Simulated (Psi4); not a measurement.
Geometry relaxation of BH3O

- system: BH3O
- method: B3LYP/cc-pVDZ, RKS (Psi4 1.11)

The atoms were displaced at random from an optimised geometry.

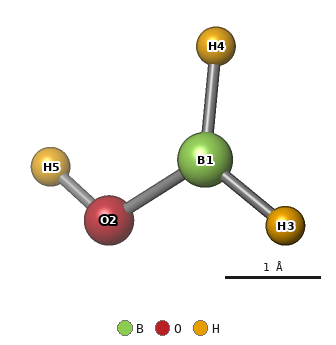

**Figure 1.** The starting structure (ball-and-stick view, seen at a tilt; atoms are numbered from 1 in the order of the input).

## Input file (run_ase.py)
```python
import numpy as np
from ase.calculators.psi4 import Psi4
from ase import Atoms
from ase.optimize import LBFGS

atoms = Atoms(['B', 'O', 'H', 'H', 'H'], positions=[
    [-0.171861, -0.404129, 0.093845],
    [0.428095, 0.757212, 0.349037],
    [-0.840799, -0.836912, 0.973427],
    [-0.187390, -0.823617, -1.040465],
    [0.878389, 1.135758, -0.392281],
])
calc = Psi4(atoms=atoms, method='b3lyp', basis='cc-pVDZ', memory='1600MB', num_threads=1, charge=0, multiplicity=1, label='psi4-calc')
atoms.calc = calc

opt = LBFGS(atoms)
done = opt.run(fmax=0.05, steps=60)
print('converged:', done)
for s, p in zip(atoms.symbols, atoms.positions):
    print(f'{s:2s} {p[0]:12.6f} {p[1]:12.6f} {p[2]:12.6f}')
```

Hardware: 1 thread of Intel Xeon (Granite Rapids), 64 GiB of memory available, shared host.

Run as:
```bash
python run_ase.py
```

## What the program printed
```
gradient() will perform analytic gradient computation.

   => Loading Basis Set <=

    Name: CC-PVDZ
    Role: ORBITAL
    Keyword: BASIS

         ---------------------------------------------------------
                                   SCF
                              RKS Reference
                        1 Threads,   1525 MiB Core
         ---------------------------------------------------------

  ==> Geometry <==

    Molecular point group: c1
    Full point group: C1

    Geometry (in Angstrom), charge = 0, multiplicity = 1:

       Center              X                  Y                   Z               Mass
    ------------   -----------------  -----------------  -----------------  -----------------
         B           -0.367899964258    -0.629327065215    -0.131001336962    11.009305360000
         O            0.288031442796     0.518616454985     0.157265251761    15.994914619570
         H           -0.978916544738    -1.133214114190     0.777997134231     1.007825032230
         H           -0.333152185524    -1.110663718412    -1.239443422805     1.007825032230
         H            0.759675934866     0.887717743479    -0.603431561279     1.007825032230

  Running in c1 symmetry.

  Rotational constants: A =      5.65762  B =      1.01549  C =      0.86096 [cm^-1]
  Rotational constants: A = 169611.28075  B =  30443.68200  C =  25810.91282 [MHz]
  Nuclear repulsion =   30.249763262873138

  Charge       = 0
  Multiplicity = 1
  Electrons    = 16
  Nalpha       = 8
  Nbeta        = 8

  ==> Algorithm <==

  SCF Algorithm Type is DF.
  DIIS enabled.
  MOM disabled.
  Fractional occupation disabled.
  Guess Type is SAD.
  Energy threshold   = 1.00e-08
  Density threshold  = 1.00e-08
  Integral threshold = 1.00e-12

  ==> Primary Basis <==

  Basis Set: CC-PVDZ
    Blend: CC-PVDZ
    Number of shells: 21
    Number of basis functions: 43
    Number of Cartesian functions: 45
    Spherical Harmonics?: true
    Max angular momentum: 2

  ==> DFT Potential <==

   => LibXC <=

    Version 7.1.2

   => Composite Functional: B3LYP <=

    B3LYP Hyb-GGA Exchange-Correlation Functional

    Deriv               =              1
    GGA                 =           TRUE
    Meta                =          FALSE

    Exchange Hybrid     =           TRUE
    MP2 Hybrid          =          FALSE

   => Exchange Functionals <=

    0.0800   Slater exchange
    0.7200         Becke 88

   => Exact (HF) Exchange <=

    0.2000               HF

   => Correlation Functionals <=

    0.1900   Vosko, Wilk & Nusair (VWN5_RPA)
    0.8100   Lee, Yang & Parr

   => LibXC Density Thresholds  <==

    XC_HYB_GGA_XC_B3LYP:  1.00E-15

   => Molecular Quadrature <=

    Radial Scheme          =       TREUTLER
    Pruning Scheme         =           NONE
    Nuclear Scheme         =       TREUTLER

    Blocking Scheme        =         OCTREE
    BS radius alpha        =              1
    Pruning alpha          =              1
    Radial Points          =             75
    Spherical Points       =            302
    Total Points           =         109237
    Total Blocks           =            872
    Max Points             =            255
    Max Functions          =             43
    Weights Tolerance      =       1.00E-15

   => Loading Basis Set <=

    Name: (CC-PVDZ AUX)
    Role: JKFIT
    Keyword: DF_BASIS_SCF

  ==> Integral Setup <==

  DFHelper Memory: AOs need 0.004 GiB; user supplied 0.985 GiB.
  SCF_SUBTYPE=INCORE selected. In-core MEM_DF algorithm will be used.
  Using in-core AOs.

  ==> MemDFJK: Density-Fitted J/K Matrices <==

    J tasked:                   Yes
    K tasked:                   Yes
    wK tasked:                   No
    Memory [MiB]:              1008
    Algorithm:                 Core
    Schwarz Cutoff:           1E-12
    Mask sparsity (%):       0.0000
    Fitting Condition:        1E-10

   => Auxiliary Basis Set <=

  Basis Set: (CC-PVDZ AUX)
    Blend: CC-PVDZ-JKFIT
    Number of shells: 75
    Number of basis functions: 209
    Number of Cartesian functions: 237
    Spherical Harmonics?: true
    Max angular momentum: 3

  Cached 100.0% of DFT collocation blocks in 0.133 [GiB].

  Minimum eigenvalue in the overlap matrix is 1.7509388655E-02.
  Reciprocal condition number of the overlap matrix is 4.1571397160E-03.
    Using symmetric orthogonalization.

  ==> Pre-Iterations <==

  SCF Guess: Superposition of Atomic Densities via on-the-fly atomic UHF (no occupation information).

   -------------------------
    Irrep   Nso     Nmo
   -------------------------
     A         43      43
   -------------------------
    Total      43      43
   -------------------------

  ==> Iterations <==

                           Total Energy        Delta E     RMS |[F,P]|

   @DF-RKS iter SAD:  -101.35326373847252   -1.01353e+02   0.00000e+00
   @DF-RKS iter   1:  -101.77799088199467   -4.24727e-01   1.32960e-02 DIIS/ADIIS
   @DF-RKS iter   2:  -101.57677429762067    2.01217e-01   2.15492e-02 DIIS/ADIIS
   @DF-RKS iter   3:  -101.91082649745789   -3.34052e-01   2.07475e-03 DIIS/ADIIS
   @DF-RKS iter   4:  -101.91557728168975   -4.75078e-03   3.94390e-04 DIIS/ADIIS
   @DF-RKS iter   5:  -101.91573234830913   -1.55067e-04   5.29735e-05 DIIS
   @DF-RKS iter   6:  -101.91573510803707   -2.75973e-06   5.27617e-06 DIIS
   @DF-RKS iter   7:  -101.91573512966534   -2.16283e-08   3.93733e-07 DIIS
   @DF-RKS iter   8:  -101.91573512982228   -1.56945e-10   5.85633e-08 DIIS
   @DF-RKS iter   9:  -101.91573512982669   -4.40536e-12   1.18914e-08 DIIS
   @DF-RKS iter  10:  -101.91573512982693   -2.41585e-13   1.14733e-09 DIIS
  Energy and wave function converged.

  ==> Post-Iterations <==

   Electrons on quadrature grid:
      Ntotal   =   15.9999984674 ; deviation = -1.533e-06

    Orbital Energies [Eh]
    ---------------------

    Doubly Occupied:

       1A    -19.174133     2A     -6.782021     3A     -1.040012
       4A     -0.574341     5A     -0.458584     6A     -0.400492
       7A     -0.372986     8A     -0.311344

    Virtual:

       9A     -0.013943    10A      0.046656    11A      0.139871
      12A      0.161681    13A      0.216761    14A      0.266493
      15A      0.310572    16A      0.332796    17A      0.495223
      18A      0.524501    19A      0.626838    20A      0.649947
      21A      0.667223    22A      0.805175    23A      0.892444
      24A      0.967391    25A      0.988849    26A      1.142250
      27A      1.192645    28A      1.263326    29A      1.330581
      30A      1.388989    31A      1.565738    32A      1.710788
      33A      1.731777    34A      1.863694    35A      1.995410
      36A      2.076254    37A      2.296032    38A      2.320648
      39A      2.800450    40A      2.910841    41A      3.059060
      42A      3.218180    43A      3.621772

    Final Occupation by Irrep:
              A
    DOCC [     8 ]
    NA   [     8 ]
    NB   [     8 ]

  @DF-RKS Final Energy:  -101.91573512982693

   => Energetics <=

    Nuclear Repulsion Energy =             30.2497632628731381
    One-Electron Energy =                -198.0899410351295273
    Two-Electron Energy =                  77.0694137593540347
    DFT Exchange-Correlation Energy =     -11.1449711169245713
    Empirical Dispersion Energy =           0.0000000000000000
    VV10 Nonlocal Energy =                  0.0000000000000000
    Total Energy =                       -101.9157351298269276

Computation Completed

Properties will be evaluated at   0.000000,   0.000000,   0.000000 [a0]

Properties computed using the SCF density matrix

 Multipole Moments:

 ------------------------------------------------------------------------------------
     Multipole            Electronic (a.u.)      Nuclear  (a.u.)        Total (a.u.)
 ------------------------------------------------------------------------------------

 L = 1.  Multiply by 2.5417464519 to convert [e a0] to [Debye]
 Dipole X            :          0.4929827           -0.1656176            0.3273651
 Dipole Y            :          0.9402026           -0.6687056            0.2714970
 Dipole Z            :          0.3761822           -0.8726047           -0.4964225
 Magnitude           :                                                    0.6536924

 ------------------------------------------------------------------------------------

	total time  =          1 seconds =       0.02 minutes

         ------------------------------------------------------------
                                   SCF GRAD
         ------------------------------------------------------------

  ==> Geometry <==

    Molecular point group: c1
    Full point group: C1

    Geometry (in Angstrom), charge = 0, multiplicity = 1:

       Center              X                  Y                   Z               Mass
    ------------   -----------------  -----------------  -----------------  -----------------
         B           -0.367899964258    -0.629327065215    -0.131001336962    11.009305360000
         O            0.288031442796     0.518616454985     0.157265251761    15.994914619570
         H           -0.978916544738    -1.133214114190     0.777997134231     1.007825032230
         H           -0.333152185524    -1.110663718412    -1.239443422805     1.007825032230
         H            0.759675934866     0.887717743479    -0.603431561279     1.007825032230

  Nuclear repulsion =   30.249763262873138

  ==> Basis Set <==

  Basis Set: CC-PVDZ
    Blend: CC-PVDZ
    Number of shells: 21
    Number of basis functions: 43
    Number of Cartesian functions: 45
    Spherical Harmonics?: true
    Max angular momentum: 2

  ==> DFJKGrad: Density-Fitted SCF Gradients <==

    Gradient:                    1
    J tasked:                  Yes
    K tasked:                  Yes
    wK tasked:                  No
    Integrals threads:           1
    Memory [MiB]:             1144
    Schwarz Cutoff:          1E-12
    Fitting Condition:       1E-10

   => Auxiliary Basis Set <=

  Basis Set: (CC-PVDZ AUX)
    Blend: CC-PVDZ-JKFIT
    Number of shells: 75
    Number of basis functions: 209
    Number of Cartesian functions: 237
    Spherical Harmonics?: true
    Max angular momentum: 3

  ==> DFT Potential <==

   => LibXC <=

    Version 7.1.2

   => Composite Functional: B3LYP <=

    B3LYP Hyb-GGA Exchange-Correlation Functional

    Deriv               =              1
    GGA                 =           TRUE
    Meta                =          FALSE

    Exchange Hybrid     =           TRUE
    MP2 Hybrid          =          FALSE

   => Exchange Functionals <=

    0.0800   Slater exchange
    0.7200         Becke 88

   => Exact (HF) Exchange <=

    0.2000               HF

   => Correlation Functionals <=

    0.1900   Vosko, Wilk & Nusair (VWN5_RPA)
    0.8100   Lee, Yang & Parr

   => LibXC Density Thresholds  <==

    XC_HYB_GGA_XC_B3LYP:  1.00E-15

   => Molecular Quadrature <=

    Radial Scheme          =       TREUTLER
    Pruning Scheme         =           NONE
    Nuclear Scheme         =       TREUTLER

    Blocking Scheme        =         OCTREE
    BS radius alpha        =              1
    Pruning alpha          =              1
    Radial Points          =             75
    Spherical Points       =            302
    Total Points           =         109237
    Total Blocks           =            872
    Max Points             =            255
    Max Functions          =             43
    Weights Tolerance      =       1.00E-15

  -Total Gradient:
     Atom            X                  Y                   Z
    ------   -----------------  -----------------  -----------------
       1       -0.000069721790    -0.000043013398    -0.000374454009
       2       -0.000037387691    -0.000278761364     0.000432835457
       3       -0.000146240351    -0.000241629579    -0.000174552848
       4        0.000061289488     0.000277672559     0.000746390817
       5        0.000185355083     0.000276597165    -0.000628334055

	total time  =          0 seconds =       0.00 minutes
```

## Standard output
```
Step     Time          Energy          fmax
LBFGS:    0 18:07:25    -2773.199396        1.281431
LBFGS:    1 18:07:27    -2773.236722        0.732858
LBFGS:    2 18:07:28    -2773.253179        0.643491
LBFGS:    3 18:07:30    -2773.265020        0.197409
LBFGS:    4 18:07:32    -2773.266150        0.118825
LBFGS:    5 18:07:33    -2773.267163        0.100940
LBFGS:    6 18:07:35    -2773.267590        0.080515
LBFGS:    7 18:07:37    -2773.267942        0.065552
LBFGS:    8 18:07:39    -2773.268232        0.067910
LBFGS:    9 18:07:40    -2773.268411        0.041072
converged: True
B     -0.220143    -0.370257     0.073422
O      0.435788     0.777687     0.361688
H     -0.831160    -0.874144     0.982420
H     -0.185395    -0.851594    -1.035020
H      0.907433     1.146788    -0.399008
```

## Trajectory as extended XYZ (Å, eV, eV/Å), 10 frames, from step=0 to step=9
```
5
Properties=species:S:1:pos:R:3:forces:R:3 step=0 energy=-2773.19942
B    -0.1719   -0.4041    0.0938   -0.8444   0.0142  -0.8054
O     0.4281    0.7572    0.3490    0.1327   0.3621   1.2220
H    -0.8408   -0.8369    0.9734   -0.0198  -0.4459   0.4041
H    -0.1874   -0.8236   -1.0405    0.1723  -0.3403   0.0477
H     0.8784    1.1358   -0.3923    0.5590   0.4103  -0.8692
5
Properties=species:S:1:pos:R:3:forces:R:3 step=1 energy=-2773.23675
B    -0.1809   -0.4066    0.0775   -0.5315   0.4941  -0.1023
O     0.4331    0.7597    0.3616    0.4273   0.2795  -0.1827
H    -0.8380   -0.8459    0.9743    0.0356  -0.3656   0.1841
H    -0.1819   -0.8311   -1.0447    0.1363  -0.3219  -0.1483
H     0.8894    1.1390   -0.4096   -0.0677  -0.0854   0.2487
5
Properties=species:S:1:pos:R:3:forces:R:3 step=2 energy=-2773.25320
B    -0.1928   -0.4043    0.0727   -0.2588   0.5768   0.1202
O     0.4409    0.7601    0.3646    0.0890  -0.1075  -0.1870
H    -0.8372   -0.8595    0.9796    0.0711  -0.2366   0.0405
H    -0.1785   -0.8436   -1.0463    0.0781  -0.2209  -0.1022
H     0.8912    1.1337   -0.4089    0.0207  -0.0112   0.1282
5
Properties=species:S:1:pos:R:3:forces:R:3 step=3 energy=-2773.26504
B    -0.2086   -0.3915    0.0697   -0.0900   0.0154   0.0746
O     0.4506    0.7543    0.3665   -0.0111   0.0014  -0.1971
H    -0.8326   -0.8807    0.9855    0.0938  -0.0209  -0.1297
H    -0.1715   -0.8631   -1.0500   -0.0262   0.0132   0.1258
H     0.8975    1.1275   -0.4089    0.0339  -0.0086   0.1263
5
Properties=species:S:1:pos:R:3:forces:R:3 step=4 energy=-2773.26617
B    -0.2099   -0.3909    0.0714   -0.0296   0.0210   0.0049
O     0.4513    0.7540    0.3651   -0.0743  -0.0281  -0.0573
H    -0.8305   -0.8818    0.9848    0.0565  -0.0296  -0.0753
H    -0.1710   -0.8637   -1.0473   -0.0361   0.0091   0.1129
H     0.8990    1.1272   -0.4065    0.0839   0.0280   0.0148
5
Properties=species:S:1:pos:R:3:forces:R:3 step=5 energy=-2773.26719
B    -0.2110   -0.3896    0.0731    0.0187  -0.0087  -0.0497
O     0.4515    0.7533    0.3635   -0.0703   0.0254   0.0380
H    -0.8264   -0.8840    0.9835    0.0064  -0.0376  -0.0053
H    -0.1703   -0.8644   -1.0420   -0.0442  -0.0089   0.0520
H     0.9035    1.1276   -0.4037    0.0897   0.0302  -0.0350
5
Properties=species:S:1:pos:R:3:forces:R:3 step=6 energy=-2773.26761
B    -0.2112   -0.3894    0.0734    0.0375  -0.0107  -0.0305
O     0.4512    0.7533    0.3630   -0.0489   0.0526   0.0364
H    -0.8238   -0.8864    0.9829   -0.0114  -0.0322   0.0175
H    -0.1702   -0.8656   -1.0385   -0.0425  -0.0232  -0.0037
H     0.9074    1.1277   -0.4023    0.0656   0.0140  -0.0198
5
Properties=species:S:1:pos:R:3:forces:R:3 step=7 energy=-2773.26797
B    -0.2107   -0.3897    0.0734    0.0389  -0.0053   0.0056
O     0.4504    0.7539    0.3628   -0.0227   0.0602   0.0080
H    -0.8216   -0.8897    0.9827   -0.0139  -0.0182   0.0224
H    -0.1707   -0.8677   -1.0357   -0.0331  -0.0312  -0.0472
H     0.9120    1.1273   -0.4010    0.0312  -0.0052   0.0112
5
Properties=species:S:1:pos:R:3:forces:R:3 step=8 energy=-2773.26825
B    -0.2094   -0.3907    0.0735    0.0246   0.0005   0.0268
O     0.4492    0.7550    0.3625   -0.0030   0.0446  -0.0181
H    -0.8199   -0.8931    0.9827   -0.0051  -0.0006   0.0170
H    -0.1719   -0.8705   -1.0343   -0.0179  -0.0276  -0.0594
H     0.9166    1.1264   -0.3997    0.0017  -0.0165   0.0335
5
Properties=species:S:1:pos:R:3:forces:R:3 step=9 energy=-2773.26843
B    -0.2079   -0.3918    0.0739    0.0036   0.0022   0.0193
O     0.4480    0.7562    0.3622    0.0019   0.0143  -0.0223
H    -0.8189   -0.8957    0.9829    0.0075   0.0124   0.0090
H    -0.1732   -0.8731   -1.0345   -0.0032  -0.0143  -0.0384
H     0.9197    1.1253   -0.3985   -0.0095  -0.0142   0.0323
```

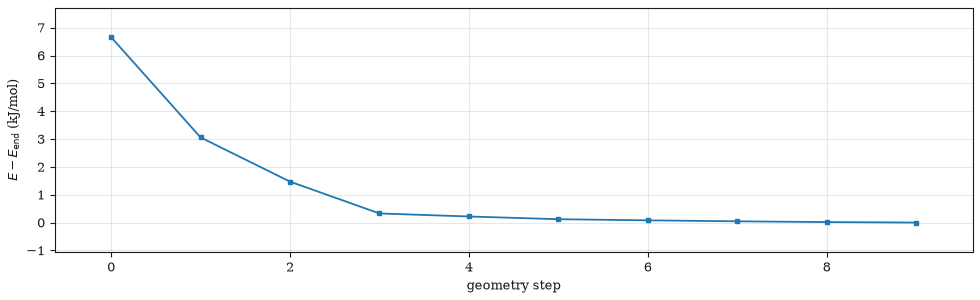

**Figure 2.** Progress of the relaxation, step by step (steps are counted from 0).

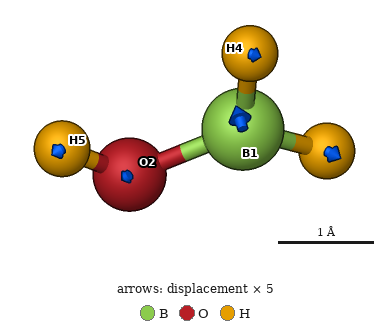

**Figure 3.** The starting structure with the displacements as blue arrows, magnified 5 times (ball-and-stick view, seen at a tilt). The two geometries are laid on each other by the best rigid fit. After 9 geometry steps the energy has fallen by 6.66 kJ/mol. The largest force component goes from 1.2 to 0.038 eV/Å. The largest move after the best rigid fit is that of B1, 0.062 Å. Largest moves by element: B 0.062 Å, H 0.040 Å, O 0.025 Å. Among the contacts that change: O2–H5 0.946 → 0.968 Å, B1–O2 1.332 → 1.353 Å, B1–H3 1.187 → 1.206 Å. Among the angles that change: O2–B1–H4 119.2° → 121.3°. (Atoms are counted from 1 in the order of the input.)

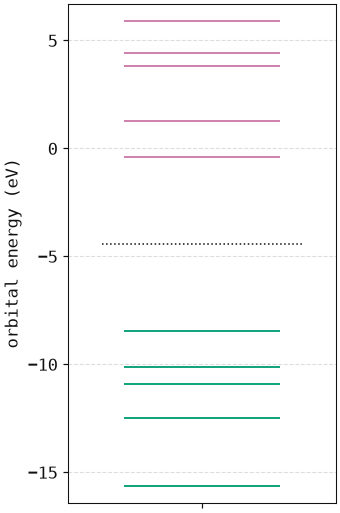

**Figure 4.** Orbital energies near the frontier; the dotted line parts filled from empty levels, and levels within 0.02 eV of each other stand side by side. Highest filled −8.47 eV, lowest empty −0.38 eV, 8.09 eV apart.

## Summary

```csv
quantity,value
outcome,converged
total energy,−101.915735 hartree
basis functions,43
HOMO,−8.47 eV
LUMO,−0.38 eV
dipole moment,1.66 D
wall time,18 s
peak memory,0.48 GiB
```
